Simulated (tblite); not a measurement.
**Frequency calculation of BPH6**

- system: BPH6
- method: GFN2-xTB harmonic vibrations, gas phase (tblite 0.8.0)

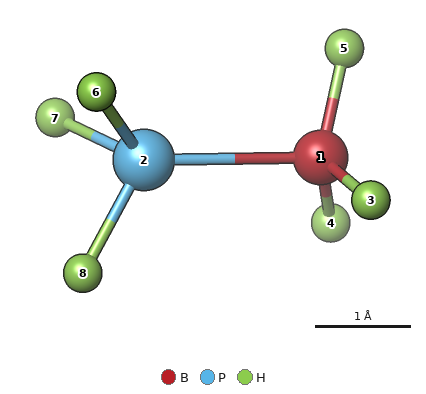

**Figure 1.** The structure (ball-and-stick view, seen at a tilt; atoms are numbered from 1 in the order of the input). Bond lengths as drawn: B–H 1.19 Å, B–P 1.91 Å and H–P 1.39 Å.

Key numbers

| quantity | value |
| --- | --- |
| outcome | converged |
| total energy | −184.9704 eV |
| zero-point energy | 34.5680 kcal/mol |
| hardware | 1 CPU thread, shared host |
| peak memory | 0.33 GiB |

Input
```
{"job": {"kind": "ir", "xc": "GFN2-xTB", "basis": "xTB"}, "charge": 0, "multiplicity": 1}
B     -0.876855    -0.126539    -0.083076
P      0.995731     0.095754    -0.360357
H     -1.385791     0.691179    -0.784042
H     -1.100590    -1.248523    -0.415088
H     -1.036363     0.071231     1.080853
H      1.618040     1.298862    -0.063236
H      1.908546    -0.714127     0.298085
H      1.546495    -0.051841    -1.624416
```

The first line tells a small driver script what to run in tblite; the rest is the geometry in Å.

Command:
```bash
OMP_NUM_THREADS=1 python <driver script> task.json out
```

What the program printed
```
mode    cm-1     km/mol
  1     261.9      0.00
  2     324.8      2.05
  3     325.0      2.05
  4     558.2      9.05
  5     788.2      2.31
  6     788.5      2.34
  7    1034.6    408.24
  8    1104.6      1.27
  9    1117.2     12.87
 10    1117.5     12.75
 11    1191.8     26.54
 12    1192.2     26.53
 13    2329.6    135.68
 14    2362.8    163.33
 15    2363.2    163.34
 16    2439.3    163.46
 17    2439.6    165.05
 18    2441.9     72.35
ZPE 144.634  H(298)-E 159.109  G(298)-E 81.441 kJ/mol  S 260.50 J/(mol K)
```

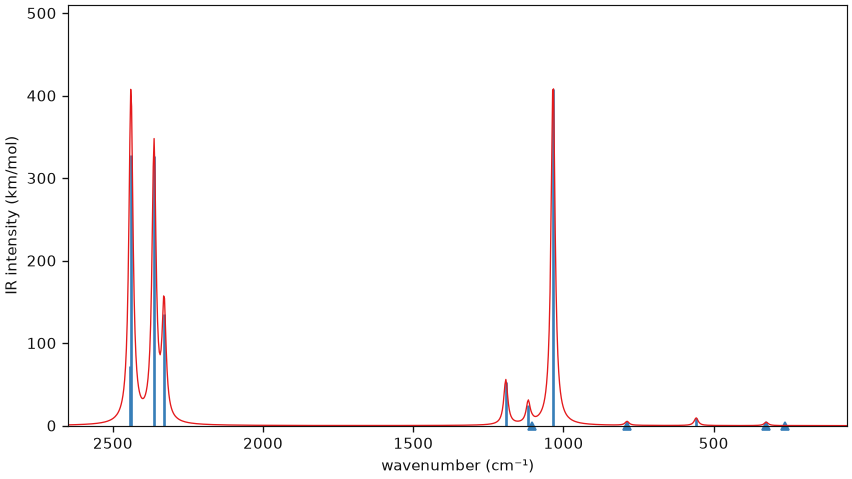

**Figure 2.** Harmonic infrared spectrum, unscaled: sticks (degenerate modes added up, dark ones marked on the axis) with a Lorentzian envelope of 16 cm⁻¹ full width, scaled to the tallest stick. 18 modes from 262 to 2442 cm⁻¹, none imaginary. The strongest line is at 1035 cm⁻¹ (408 km/mol).

Run time: the GFN2-xTB harmonic vibrations run behind this (8 atoms in its input) took 0.09 s of wall time on one thread of Arm Neoverse V2. The machine was shared, so the time is rough.
